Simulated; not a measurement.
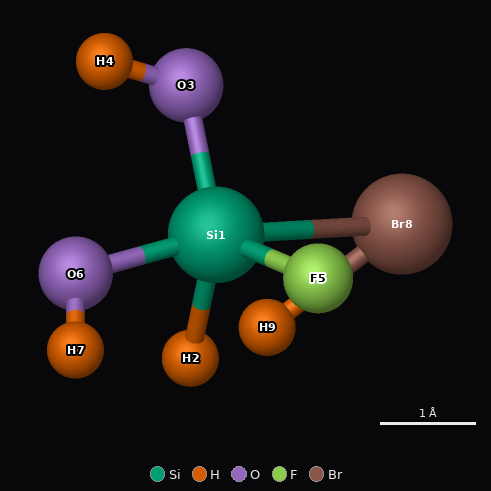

*The input geometry (ball-and-stick view, seen at a tilt; atoms are numbered from 1 in the order of the input).*

SiH4BrO2F: molecular dynamics (part 1 of 5)

- system: SiH4BrO2F
- method: RKS PBE/def2-SVP

It belongs to a series of runs on one base structure; here: dynamics from the highest image of the converged band. Figures and captions count atoms from 1; the log counts them from 0 in places.

### The input
```yaml
crystal:
  periodic: [false, false, false]
  atoms:
    - { symbol: Si, position_ang: [0.220519, 0.109495, 0.074181] }
    - { symbol: H, position_ang: [-0.015973, -0.159928, 1.73425] }
    - { symbol: O, position_ang: [1.710783, 0.052042, -0.643899] }
    - { symbol: H, position_ang: [1.806751, -0.820069, -1.080422] }
    - { symbol: F, position_ang: [-1.048933, 0.942121, -0.513131] }
    - { symbol: O, position_ang: [-0.253124, -1.493263, -0.138204] }
    - { symbol: H, position_ang: [-1.202945, -1.674341, -0.024614] }
    - { symbol: Br, position_ang: [1.02575, 2.292392, 1.221332] }
    - { symbol: H, position_ang: [0.342571, 0.73475, 1.811609] }
basis:
  gaussian: { orbitals: def2-SVP }
hamiltonian:
  xc: pbe
md:
  timestep: 0.5
  n_steps: 200
  ensemble: nve
  temperature: 100.0
  initial_velocities: maxwell_boltzmann
  seed: 10114
```

Machine: 4 threads of Intel Xeon @ 2.50GHz (Skylake/Cascade Lake), 32 GiB of memory available, shared host.

Command:
```bash
dft run input.yaml --threads 4 --pin off --max-ram 5120MiB --backend cpu --events-out ev --progress --plain --runs-dir out
```

### The program's output
```
Engine: dft, x86_64-unknown-linux-gnu
Functional definition: PBE
  parameter kappa = 0.804
  parameter beta = 0.06672455060314922
  exchange = pbe_x(kappa = kappa, mu = beta*pi^2/3)
  correlation = pbe_c(beta = beta)
1207 factors; their error is unknown
mean field evaluation 1: about -84754.8891 eV, gradient 7.7e1 eV
mean field evaluation 2: about -84708.3643 eV, gradient 1.7e2 eV
mean field evaluation 4: about -84764.5858 eV, gradient 1.4e1 eV
mean field evaluation 8: about -84764.9020 eV, gradient 9.5e-2 eV
mean field evaluation 16: about -84764.7990 eV, gradient 6.0e-5 eV
mean field -84764.79902469 eV, -3115.0489085131 hartree, gradient 6.0e-5 eV, S^2 0.000000; 0 other end points of the search recorded, 0 dependent functions left out
the calculation of the forces begins
reference -84764.79905607 eV, -3115.0489096662 hartree; 39, 39 occupied and 73, 73 virtual orbitals, 1207 factors
md step     0: t =     0.00 fs  T =   100.0 K  F+E_penalty+E_count = -84764.79902469 eV  E_kin = 0.090482 eV  conserved = -84764.70854270 eV  (27 SCF iters)
these checks for a lower state are left out or cut short: starts, cluster_reference, orbital_swaps, neighbouring_geometries, increment
1207 factors; their error is unknown
mean field -84764.79829096 eV, -3115.0488815488 hartree, gradient 1.4e-5 eV, S^2 0.000000; 0 other end points of the search recorded, 0 dependent functions left out
the calculation of the forces begins
reference -84764.79832234 eV, -3115.0488827019 hartree; 39, 39 occupied and 73, 73 virtual orbitals, 1207 factors
md step     1: t =     0.50 fs  T =    99.2 K  F+E_penalty+E_count = -84764.79829096 eV  E_kin = 0.089764 eV  conserved = -84764.70852703 eV  (30 SCF iters)
[... from here on the SCF iterations and repeated set-up lines of each step are left out, up to the last step ...]
md step     2: t =     1.00 fs  T =    96.9 K  F+E_penalty+E_count = -84764.79619141 eV  E_kin = 0.087705 eV  conserved = -84764.70848683 eV  (30 SCF iters)
md step     3: t =     1.50 fs  T =    93.8 K  F+E_penalty+E_count = -84764.79335308 eV  E_kin = 0.084913 eV  conserved = -84764.70844049 eV  (30 SCF iters)
md step     4: t =     2.00 fs  T =    90.7 K  F+E_penalty+E_count = -84764.79050103 eV  E_kin = 0.082094 eV  conserved = -84764.70840721 eV  (30 SCF iters)
md step     5: t =     2.50 fs  T =    88.1 K  F+E_penalty+E_count = -84764.78815824 eV  E_kin = 0.079759 eV  conserved = -84764.70839923 eV  (30 SCF iters)
md step     6: t =     3.00 fs  T =    86.2 K  F+E_penalty+E_count = -84764.78645169 eV  E_kin = 0.078034 eV  conserved = -84764.70841812 eV  (30 SCF iters)
md step     7: t =     3.50 fs  T =    84.7 K  F+E_penalty+E_count = -84764.78508756 eV  E_kin = 0.076633 eV  conserved = -84764.70845441 eV  (30 SCF iters)
md step     8: t =     4.00 fs  T =    82.9 K  F+E_penalty+E_count = -84764.78350207 eV  E_kin = 0.075012 eV  conserved = -84764.70849052 eV  (30 SCF iters)
md step     9: t =     4.50 fs  T =    80.3 K  F+E_penalty+E_count = -84764.78113802 eV  E_kin = 0.072631 eV  conserved = -84764.70850730 eV  (30 SCF iters)
md step    10: t =     5.00 fs  T =    76.5 K  F+E_penalty+E_count = -84764.77774265 eV  E_kin = 0.069250 eV  conserved = -84764.70849306 eV  (30 SCF iters)
md step    11: t =     5.50 fs  T =    71.9 K  F+E_penalty+E_count = -84764.77354839 eV  E_kin = 0.065098 eV  conserved = -84764.70845010 eV  (30 SCF iters)
md step    12: t =     6.00 fs  T =    67.2 K  F+E_penalty+E_count = -84764.76922523 eV  E_kin = 0.060828 eV  conserved = -84764.70839752 eV  (30 SCF iters)
md step    13: t =     6.50 fs  T =    63.2 K  F+E_penalty+E_count = -84764.76558595 eV  E_kin = 0.057224 eV  conserved = -84764.70836171 eV  (23 SCF iters)
md step    14: t =     7.00 fs  T =    60.6 K  F+E_penalty+E_count = -84764.76318190 eV  E_kin = 0.054821 eV  conserved = -84764.70836135 eV  (23 SCF iters)
md step    15: t =     7.50 fs  T =    59.3 K  F+E_penalty+E_count = -84764.76201899 eV  E_kin = 0.053623 eV  conserved = -84764.70839580 eV  (23 SCF iters)
md step    16: t =     8.00 fs  T =    58.7 K  F+E_penalty+E_count = -84764.76157014 eV  E_kin = 0.053125 eV  conserved = -84764.70844489 eV  (30 SCF iters)
md step    17: t =     8.50 fs  T =    58.1 K  F+E_penalty+E_count = -84764.76107896 eV  E_kin = 0.052596 eV  conserved = -84764.70848282 eV  (30 SCF iters)
md step    18: t =     9.00 fs  T =    56.9 K  F+E_penalty+E_count = -84764.75996142 eV  E_kin = 0.051471 eV  conserved = -84764.70849074 eV  (28 SCF iters)
md step    19: t =     9.50 fs  T =    54.8 K  F+E_penalty+E_count = -84764.75808682 eV  E_kin = 0.049619 eV  conserved = -84764.70846775 eV  (30 SCF iters)
md step    20: t =    10.00 fs  T =    52.4 K  F+E_penalty+E_count = -84764.75580405 eV  E_kin = 0.047377 eV  conserved = -84764.70842684 eV  (30 SCF iters)
md step    21: t =    10.50 fs  T =    50.1 K  F+E_penalty+E_count = -84764.75374550 eV  E_kin = 0.045358 eV  conserved = -84764.70838765 eV  (23 SCF iters)
md step    22: t =    11.00 fs  T =    48.8 K  F+E_penalty+E_count = -84764.75252360 eV  E_kin = 0.044157 eV  conserved = -84764.70836707 eV  (22 SCF iters)
md step    23: t =    11.50 fs  T =    48.7 K  F+E_penalty+E_count = -84764.75245979 eV  E_kin = 0.044086 eV  conserved = -84764.70837419 eV  (22 SCF iters)
md step    24: t =    12.00 fs  T =    49.8 K  F+E_penalty+E_count = -84764.75344265 eV  E_kin = 0.045036 eV  conserved = -84764.70840674 eV  (22 SCF iters)
md step    25: t =    12.50 fs  T =    51.4 K  F+E_penalty+E_count = -84764.75496435 eV  E_kin = 0.046512 eV  conserved = -84764.70845194 eV  (30 SCF iters)
md step    26: t =    13.00 fs  T =    52.9 K  F+E_penalty+E_count = -84764.75632364 eV  E_kin = 0.047833 eV  conserved = -84764.70849074 eV  (30 SCF iters)
md step    27: t =    13.50 fs  T =    53.5 K  F+E_penalty+E_count = -84764.75692646 eV  E_kin = 0.048422 eV  conserved = -84764.70850471 eV  (30 SCF iters)
md step    28: t =    14.00 fs  T =    53.1 K  F+E_penalty+E_count = -84764.75656741 eV  E_kin = 0.048082 eV  conserved = -84764.70848575 eV  (30 SCF iters)
md step    29: t =    14.50 fs  T =    52.1 K  F+E_penalty+E_count = -84764.75555088 eV  E_kin = 0.047109 eV  conserved = -84764.70844182 eV  (30 SCF iters)
md step    30: t =    15.00 fs  T =    51.0 K  F+E_penalty+E_count = -84764.75456171 eV  E_kin = 0.046166 eV  conserved = -84764.70839547 eV  (30 SCF iters)
md step    31: t =    15.50 fs  T =    50.8 K  F+E_penalty+E_count = -84764.75431612 eV  E_kin = 0.045944 eV  conserved = -84764.70837239 eV  (23 SCF iters)
md step    32: t =    16.00 fs  T =    51.7 K  F+E_penalty+E_count = -84764.75516940 eV  E_kin = 0.046783 eV  conserved = -84764.70838604 eV  (23 SCF iters)
md step    33: t =    16.50 fs  T =    53.6 K  F+E_penalty+E_count = -84764.75691193 eV  E_kin = 0.048483 eV  conserved = -84764.70842885 eV  (30 SCF iters)
md step    34: t =    17.00 fs  T =    55.7 K  F+E_penalty+E_count = -84764.75888253 eV  E_kin = 0.050405 eV  conserved = -84764.70847741 eV  (30 SCF iters)
md step    35: t =    17.50 fs  T =    57.3 K  F+E_penalty+E_count = -84764.76032534 eV  E_kin = 0.051819 eV  conserved = -84764.70850681 eV  (30 SCF iters)
md step    36: t =    18.00 fs  T =    57.8 K  F+E_penalty+E_count = -84764.76077388 eV  E_kin = 0.052270 eV  conserved = -84764.70850410 eV  (30 SCF iters)
md step    37: t =    18.50 fs  T =    57.2 K  F+E_penalty+E_count = -84764.76025642 eV  E_kin = 0.051784 eV  conserved = -84764.70847258 eV  (30 SCF iters)
md step    38: t =    19.00 fs  T =    56.2 K  F+E_penalty+E_count = -84764.75924856 eV  E_kin = 0.050820 eV  conserved = -84764.70842849 eV  (30 SCF iters)
md step    39: t =    19.50 fs  T =    55.3 K  F+E_penalty+E_count = -84764.75843069 eV  E_kin = 0.050040 eV  conserved = -84764.70839107 eV  (29 SCF iters)
md step    40: t =    20.00 fs  T =    55.3 K  F+E_penalty+E_count = -84764.75838484 eV  E_kin = 0.050010 eV  conserved = -84764.70837506 eV  (30 SCF iters)
md step    41: t =    20.50 fs  T =    56.3 K  F+E_penalty+E_count = -84764.75935700 eV  E_kin = 0.050970 eV  conserved = -84764.70838679 eV  (30 SCF iters)
md step    42: t =    21.00 fs  T =    58.3 K  F+E_penalty+E_count = -84764.76116498 eV  E_kin = 0.052745 eV  conserved = -84764.70842040 eV  (30 SCF iters)
md step    43: t =    21.50 fs  T =    60.6 K  F+E_penalty+E_count = -84764.76328765 eV  E_kin = 0.054828 eV  conserved = -84764.70846012 eV  (30 SCF iters)
md step    44: t =    22.00 fs  T =    62.6 K  F+E_penalty+E_count = -84764.76510727 eV  E_kin = 0.056620 eV  conserved = -84764.70848721 eV  (30 SCF iters)
md step    45: t =    22.50 fs  T =    63.8 K  F+E_penalty+E_count = -84764.76621512 eV  E_kin = 0.057730 eV  conserved = -84764.70848498 eV  (30 SCF iters)
md step    46: t =    23.00 fs  T =    64.3 K  F+E_penalty+E_count = -84764.76666158 eV  E_kin = 0.058212 eV  conserved = -84764.70844957 eV  (30 SCF iters)
md step    47: t =    23.50 fs  T =    64.8 K  F+E_penalty+E_count = -84764.76700810 eV  E_kin = 0.058614 eV  conserved = -84764.70839386 eV  (30 SCF iters)
md step    48: t =    24.00 fs  T =    66.1 K  F+E_penalty+E_count = -84764.76812108 eV  E_kin = 0.059778 eV  conserved = -84764.70834332 eV  (30 SCF iters)
md step    49: t =    24.50 fs  T =    69.0 K  F+E_penalty+E_count = -84764.77078162 eV  E_kin = 0.062459 eV  conserved = -84764.70832227 eV  (30 SCF iters)
md step    50: t =    25.00 fs  T =    74.0 K  F+E_penalty+E_count = -84764.77531899 eV  E_kin = 0.066980 eV  conserved = -84764.70833880 eV  (30 SCF iters)
md step    51: t =    25.50 fs  T =    80.8 K  F+E_penalty+E_count = -84764.78148746 eV  E_kin = 0.073107 eV  conserved = -84764.70838031 eV  (29 SCF iters)
md step    52: t =    26.00 fs  T =    88.7 K  F+E_penalty+E_count = -84764.78865755 eV  E_kin = 0.080235 eV  conserved = -84764.70842217 eV  (29 SCF iters)
md step    53: t =    26.50 fs  T =    97.0 K  F+E_penalty+E_count = -84764.79619260 eV  E_kin = 0.087749 eV  conserved = -84764.70844328 eV  (29 SCF iters)
md step    54: t =    27.00 fs  T =   105.4 K  F+E_penalty+E_count = -84764.80377813 eV  E_kin = 0.095341 eV  conserved = -84764.70843694 eV  (29 SCF iters)
md step    55: t =    27.50 fs  T =   114.0 K  F+E_penalty+E_count = -84764.81153162 eV  E_kin = 0.103118 eV  conserved = -84764.70841326 eV  (29 SCF iters)
md step    56: t =    28.00 fs  T =   123.2 K  F+E_penalty+E_count = -84764.81985996 eV  E_kin = 0.111468 eV  conserved = -84764.70839162 eV  (29 SCF iters)
md step    57: t =    28.50 fs  T =   133.5 K  F+E_penalty+E_count = -84764.82916250 eV  E_kin = 0.120771 eV  conserved = -84764.70839179 eV  (29 SCF iters)
md step    58: t =    29.00 fs  T =   144.9 K  F+E_penalty+E_count = -84764.83952161 eV  E_kin = 0.131095 eV  conserved = -84764.70842678 eV  (29 SCF iters)
md step    59: t =    29.50 fs  T =   156.9 K  F+E_penalty+E_count = -84764.85050500 eV  E_kin = 0.142008 eV  conserved = -84764.70849650 eV  (29 SCF iters)
md step    60: t =    30.00 fs  T =   168.6 K  F+E_penalty+E_count = -84764.86116705 eV  E_kin = 0.152580 eV  conserved = -84764.70858726 eV  (29 SCF iters)
md step    61: t =    30.50 fs  T =   178.6 K  F+E_penalty+E_count = -84764.87027074 eV  E_kin = 0.161598 eV  conserved = -84764.70867230 eV  (29 SCF iters)
md step    62: t =    31.00 fs  T =   185.6 K  F+E_penalty+E_count = -84764.87669881 eV  E_kin = 0.167979 eV  conserved = -84764.70872025 eV  (29 SCF iters)
md step    63: t =    31.50 fs  T =   189.2 K  F+E_penalty+E_count = -84764.87993734 eV  E_kin = 0.171233 eV  conserved = -84764.70870439 eV  (29 SCF iters)
md step    64: t =    32.00 fs  T =   189.9 K  F+E_penalty+E_count = -84764.88046192 eV  E_kin = 0.171845 eV  conserved = -84764.70861739 eV  (29 SCF iters)
md step    65: t =    32.50 fs  T =   189.4 K  F+E_penalty+E_count = -84764.87982543 eV  E_kin = 0.171348 eV  conserved = -84764.70847742 eV  (29 SCF iters)
md step    66: t =    33.00 fs  T =   190.1 K  F+E_penalty+E_count = -84764.88034358 eV  E_kin = 0.172017 eV  conserved = -84764.70832637 eV  (29 SCF iters)
md step    67: t =    33.50 fs  T =   194.8 K  F+E_penalty+E_count = -84764.88443677 eV  E_kin = 0.176223 eV  conserved = -84764.70821409 eV  (29 SCF iters)
md step    68: t =    34.00 fs  T =   205.2 K  F+E_penalty+E_count = -84764.89387338 eV  E_kin = 0.185696 eV  conserved = -84764.70817704 eV  (29 SCF iters)
md step    69: t =    34.50 fs  T =   222.1 K  F+E_penalty+E_count = -84764.90922469 eV  E_kin = 0.201000 eV  conserved = -84764.70822486 eV  (29 SCF iters)
md step    70: t =    35.00 fs  T =   244.7 K  F+E_penalty+E_count = -84764.92973576 eV  E_kin = 0.221397 eV  conserved = -84764.70833920 eV  (29 SCF iters)
md step    71: t =    35.50 fs  T =   270.9 K  F+E_penalty+E_count = -84764.95362187 eV  E_kin = 0.245138 eV  conserved = -84764.70848417 eV  (30 SCF iters)
md step    72: t =    36.00 fs  T =   298.4 K  F+E_penalty+E_count = -84764.97862824 eV  E_kin = 0.270007 eV  conserved = -84764.70862082 eV  (30 SCF iters)
md step    73: t =    36.50 fs  T =   324.8 K  F+E_penalty+E_count = -84765.00262384 eV  E_kin = 0.293902 eV  conserved = -84764.70872217 eV  (30 SCF iters)
md step    74: t =    37.00 fs  T =   348.4 K  F+E_penalty+E_count = -84765.02402571 eV  E_kin = 0.315249 eV  conserved = -84764.70877663 eV  (30 SCF iters)
md step    75: t =    37.50 fs  T =   368.2 K  F+E_penalty+E_count = -84765.04197162 eV  E_kin = 0.333183 eV  conserved = -84764.70878844 eV  (30 SCF iters)
md step    76: t =    38.00 fs  T =   384.0 K  F+E_penalty+E_count = -84765.05626044 eV  E_kin = 0.347491 eV  conserved = -84764.70876924 eV  (29 SCF iters)
md step    77: t =    38.50 fs  T =   396.2 K  F+E_penalty+E_count = -84765.06717583 eV  E_kin = 0.358445 eV  conserved = -84764.70873051 eV  (30 SCF iters)
md step    78: t =    39.00 fs  T =   405.2 K  F+E_penalty+E_count = -84765.07531920 eV  E_kin = 0.366641 eV  conserved = -84764.70867800 eV  (30 SCF iters)
md step    79: t =    39.50 fs  T =   412.2 K  F+E_penalty+E_count = -84765.08153780 eV  E_kin = 0.372930 eV  conserved = -84764.70860806 eV  (30 SCF iters)
md step    80: t =    40.00 fs  T =   418.3 K  F+E_penalty+E_count = -84765.08696478 eV  E_kin = 0.378448 eV  conserved = -84764.70851670 eV  (30 SCF iters)
md step    81: t =    40.50 fs  T =   425.1 K  F+E_penalty+E_count = -84765.09307568 eV  E_kin = 0.384669 eV  conserved = -84764.70840679 eV  (30 SCF iters)
md step    82: t =    41.00 fs  T =   434.7 K  F+E_penalty+E_count = -84765.10163205 eV  E_kin = 0.393337 eV  conserved = -84764.70829476 eV  (30 SCF iters)
md step    83: t =    41.50 fs  T =   448.9 K  F+E_penalty+E_count = -84765.11440819 eV  E_kin = 0.406197 eV  conserved = -84764.70821106 eV  (29 SCF iters)
md step    84: t =    42.00 fs  T =   469.2 K  F+E_penalty+E_count = -84765.13271985 eV  E_kin = 0.424533 eV  conserved = -84764.70818726 eV  (29 SCF iters)
md step    85: t =    42.50 fs  T =   495.9 K  F+E_penalty+E_count = -84765.15693928 eV  E_kin = 0.448698 eV  conserved = -84764.70824090 eV  (29 SCF iters)
md step    86: t =    43.00 fs  T =   528.1 K  F+E_penalty+E_count = -84765.18623537 eV  E_kin = 0.477870 eV  conserved = -84764.70836550 eV  (29 SCF iters)
md step    87: t =    43.50 fs  T =   563.8 K  F+E_penalty+E_count = -84765.21868253 eV  E_kin = 0.510149 eV  conserved = -84764.70853347 eV  (28 SCF iters)
md step    88: t =    44.00 fs  T =   600.1 K  F+E_penalty+E_count = -84765.25169141 eV  E_kin = 0.542983 eV  conserved = -84764.70870831 eV  (28 SCF iters)
md step    89: t =    44.50 fs  T =   634.1 K  F+E_penalty+E_count = -84765.28258541 eV  E_kin = 0.573731 eV  conserved = -84764.70885423 eV  (28 SCF iters)
md step    90: t =    45.00 fs  T =   663.4 K  F+E_penalty+E_count = -84765.30916591 eV  E_kin = 0.600226 eV  conserved = -84764.70893985 eV  (28 SCF iters)
md step    91: t =    45.50 fs  T =   686.6 K  F+E_penalty+E_count = -84765.33019379 eV  E_kin = 0.621254 eV  conserved = -84764.70894025 eV  (28 SCF iters)
md step    92: t =    46.00 fs  T =   703.9 K  F+E_penalty+E_count = -84765.34574883 eV  E_kin = 0.636905 eV  conserved = -84764.70884355 eV  (28 SCF iters)
md step    93: t =    46.50 fs  T =   716.9 K  F+E_penalty+E_count = -84765.35736960 eV  E_kin = 0.648706 eV  conserved = -84764.70866365 eV  (28 SCF iters)
md step    94: t =    47.00 fs  T =   728.7 K  F+E_penalty+E_count = -84765.36780238 eV  E_kin = 0.659354 eV  conserved = -84764.70844873 eV  (28 SCF iters)
md step    95: t =    47.50 fs  T =   742.7 K  F+E_penalty+E_count = -84765.38024997 eV  E_kin = 0.671974 eV  conserved = -84764.70827590 eV  (29 SCF iters)
md step    96: t =    48.00 fs  T =   761.5 K  F+E_penalty+E_count = -84765.39724678 eV  E_kin = 0.689030 eV  conserved = -84764.70821689 eV  (29 SCF iters)
md step    97: t =    48.50 fs  T =   786.1 K  F+E_penalty+E_count = -84765.41962394 eV  E_kin = 0.711323 eV  conserved = -84764.70830088 eV  (29 SCF iters)
md step    98: t =    49.00 fs  T =   815.2 K  F+E_penalty+E_count = -84765.44611378 eV  E_kin = 0.737619 eV  conserved = -84764.70849440 eV  (28 SCF iters)
md step    99: t =    49.50 fs  T =   845.6 K  F+E_penalty+E_count = -84765.47386035 eV  E_kin = 0.765140 eV  conserved = -84764.70872005 eV  (29 SCF iters)
md step   100: t =    50.00 fs  T =   873.8 K  F+E_penalty+E_count = -84765.49955520 eV  E_kin = 0.790654 eV  conserved = -84764.70890104 eV  (29 SCF iters)
md step   101: t =    50.50 fs  T =   896.9 K  F+E_penalty+E_count = -84765.52056108 eV  E_kin = 0.811563 eV  conserved = -84764.70899788 eV  (29 SCF iters)
md step   102: t =    51.00 fs  T =   913.4 K  F+E_penalty+E_count = -84765.53550695 eV  E_kin = 0.826495 eV  conserved = -84764.70901192 eV  (29 SCF iters)
md step   103: t =    51.50 fs  T =   923.2 K  F+E_penalty+E_count = -84765.54428875 eV  E_kin = 0.835324 eV  conserved = -84764.70896500 eV  (29 SCF iters)
md step   104: t =    52.00 fs  T =   927.1 K  F+E_penalty+E_count = -84765.54776073 eV  E_kin = 0.838883 eV  conserved = -84764.70887792 eV  (29 SCF iters)
md step   105: t =    52.50 fs  T =   926.9 K  F+E_penalty+E_count = -84765.54742499 eV  E_kin = 0.838662 eV  conserved = -84764.70876342 eV  (28 SCF iters)
md step   106: t =    53.00 fs  T =   924.6 K  F+E_penalty+E_count = -84765.54522430 eV  E_kin = 0.836592 eV  conserved = -84764.70863206 eV  (29 SCF iters)
md step   107: t =    53.50 fs  T =   922.7 K  F+E_penalty+E_count = -84765.54336455 eV  E_kin = 0.834867 eV  conserved = -84764.70849802 eV  (29 SCF iters)
md step   108: t =    54.00 fs  T =   923.6 K  F+E_penalty+E_count = -84765.54407651 eV  E_kin = 0.835696 eV  conserved = -84764.70838091 eV  (29 SCF iters)
md step   109: t =    54.50 fs  T =   929.5 K  F+E_penalty+E_count = -84765.54929613 eV  E_kin = 0.840995 eV  conserved = -84764.70830158 eV  (29 SCF iters)
md step   110: t =    55.00 fs  T =   941.7 K  F+E_penalty+E_count = -84765.56031979 eV  E_kin = 0.852042 eV  conserved = -84764.70827794 eV  (29 SCF iters)
md step   111: t =    55.50 fs  T =   960.6 K  F+E_penalty+E_count = -84765.57751430 eV  E_kin = 0.869195 eV  conserved = -84764.70831973 eV  (29 SCF iters)
md step   112: t =    56.00 fs  T =   985.5 K  F+E_penalty+E_count = -84765.60016139 eV  E_kin = 0.891736 eV  conserved = -84764.70842533 eV  (29 SCF iters)
md step   113: t =    56.50 fs  T =  1014.5 K  F+E_penalty+E_count = -84765.62649103 eV  E_kin = 0.917911 eV  conserved = -84764.70857988 eV  (29 SCF iters)
```

Cost: the PBE/def2-SVP dynamics run behind this (9 atoms in its input) took 3.3 min (wall time) on 4 threads of Intel Xeon Platinum 8259CL (Skylake/Cascade Lake). The machine was shared with other jobs. The program was a development build.
